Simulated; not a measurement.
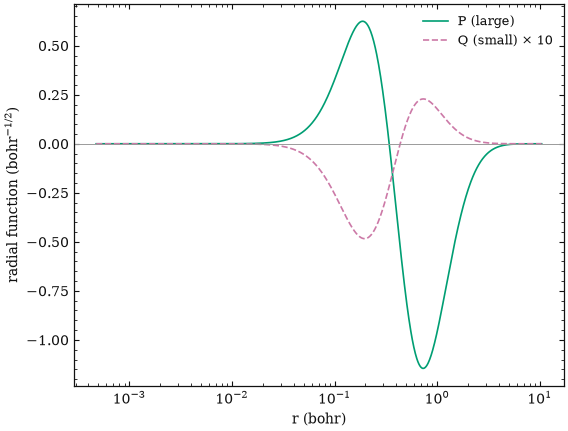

System: the neutral dubnium atom, configuration [Rn] 5f14 6d4 7s1 (open shells shared over both j by 2j + 1). Theory: Dirac Kohn-Sham, PBE, spin-unpolarised, spherical densities, finite nucleus (computed with the in-house radial solver).

The plot shows the large and small radial components of one occupied spinor.

Question: Which spinor (n, l, j) is it?

Answer: It is 5f7/2. The spinor has κ = −4: the large component has l = 3 and 1 radial node (r = 0.341 bohr), the small one has l = 4. The small component carries 0.071 % of the norm; ⟨r⟩ = 0.917 bohr and the eigenvalue is −20.7 eV. The nodes of P give n − l − 1 and its extent picks the shell; Q has as many nodes as P for κ < 0 and one more for κ > 0.

Cost: the run behind this took 0.22 s of wall time on one thread (processor not recorded).
